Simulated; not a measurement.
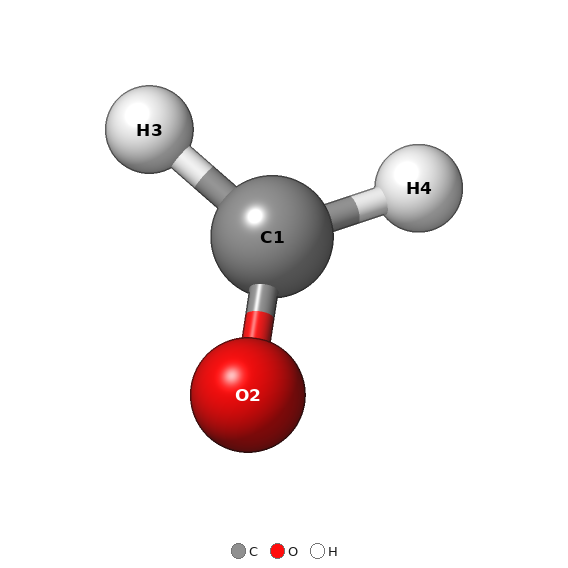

Atoms carry their numbers in the input. Computed geometry: PBE0-D4/def2-TZVP optimisation. No frequency run is at hand to confirm it as a minimum.

Which atoms are bonded, and how long are the bonds?

```
 bond  length (Å)
C1–O2       1.195
C1–H3       1.109
C1–H4       1.109
```

The PBE0-D4/def2-TZVP relaxation behind this (4 atoms in its input) took 2 s on 2 threads (processor not recorded). The program was a development build.
